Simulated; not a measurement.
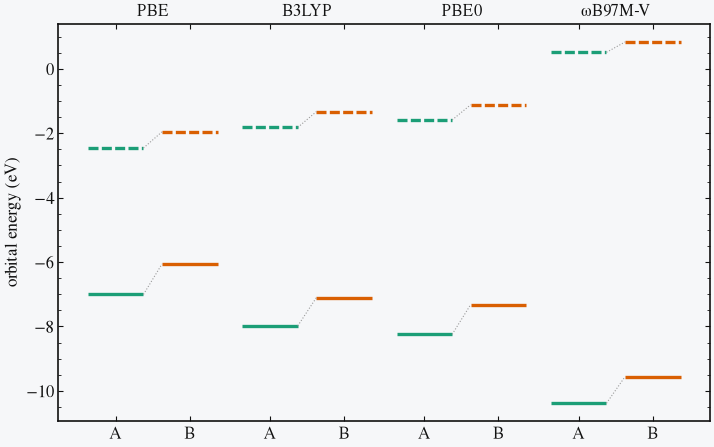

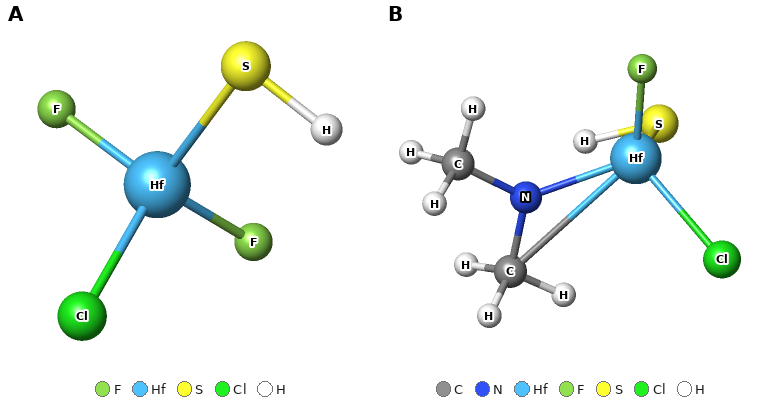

One change: A, HfHSClF₂ (SMILES [F][Hf]([F])([SH])[Cl]), becomes B, C₂H₇ClFHfNS (SMILES C[N](C)[Hf]([F])([SH])[Cl]). F on Hf is replaced by C₂H₆N (bound through N). HOMO (solid) and LUMO (dashed) computed in def2-TZVPP at PBE0-D4/def2-TZVP geometries, both minima by their frequencies, gas phase. Empty levels above zero depend strongly on the basis.

> What does the change do to HOMO and LUMO?

PBE: the HOMO rises by 0.94 eV, the LUMO rises by 0.50 eV, and the separation goes from 4.55 to 4.11 eV. B3LYP: the HOMO rises by 0.87 eV, the LUMO rises by 0.49 eV, and the separation goes from 6.16 to 5.78 eV. PBE0: the HOMO rises by 0.93 eV, the LUMO rises by 0.47 eV, and the separation goes from 6.66 to 6.20 eV. ωB97M-V: the HOMO rises by 0.83 eV, the LUMO rises by 0.32 eV, and the separation goes from 10.90 to 10.39 eV.

> Do the functionals agree on the effect?

They agree on the direction for both levels; the HOMO shift lies between 0.83 and 0.94 eV and the LUMO shift between 0.32 and 0.50 eV, while the separations themselves differ by up to 6.3 eV between functionals.

Known limits of this run: core potentials past krypton; spin-orbit coupling is left out, and with Hf it can shift these values; one conformer of each flexible molecule.
